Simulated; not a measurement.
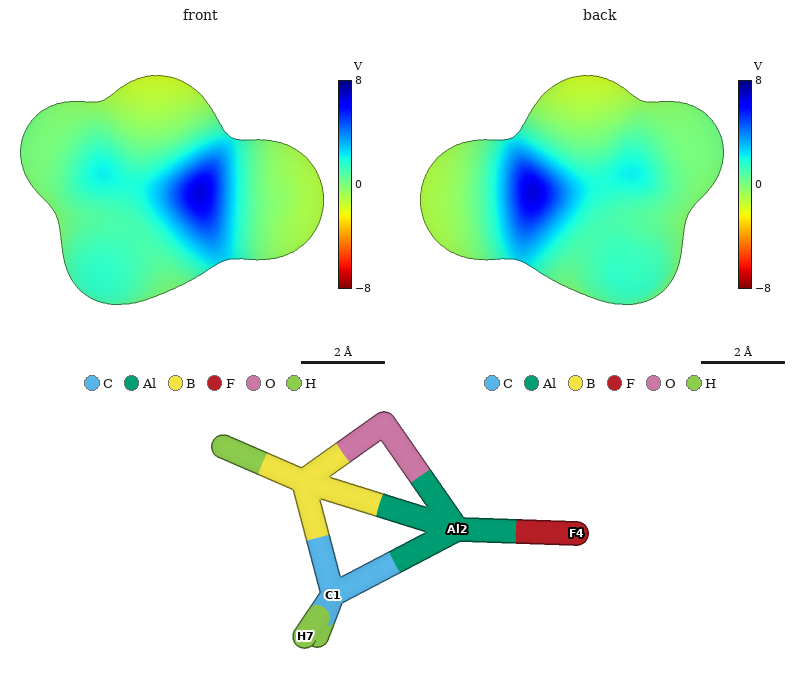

*CH3AlBFO. The molecular electrostatic potential painted on the density surface at 0.004 e/bohr³, seen from the front and from behind; red is negative and blue positive. The bare structure is drawn below in the same view.*

Geometry: B3LYP/6-31G*.

Computed with an electronic-structure code, isolated molecule in a Gaussian basis; Kohn-Sham density functional theory, functional PBE0.

```xyz
8

C     0.1635   -0.5953   -0.9313
Al    0.8714    0.9893   -1.8044
B     0.1703    0.4952    0.2593
F     1.4571    1.7472   -3.1460
O     0.6513    1.6978   -0.1924
H    -0.8234   -0.9691   -1.2245
H     0.8196   -1.4600   -0.7840
H    -0.1781    0.3510    1.3969
```

### Which sites attract a positive test charge, and which a negative one?

A positive charge is drawn to the negative regions and a negative charge to the positive ones. The most negative region (about −1.7 V) lies over O5, the most positive (about +6.5 V) over Al2. O5 is a likely acceptor of a hydrogen bond.

### How polar is the molecule by this calculation?

Its dipole moment is 1.82 D.

Cost: the run behind this (8 atoms in its input) took 13 s of wall time on one thread of Intel Xeon Platinum 8259CL (Skylake/Cascade Lake). The command was `dft run input.yaml --threads 1 --pin off --max-ram 2610MiB --events-out events.jsonl --progress --plain --runs-dir runs`. The host was shared with other jobs. The program was a development build.
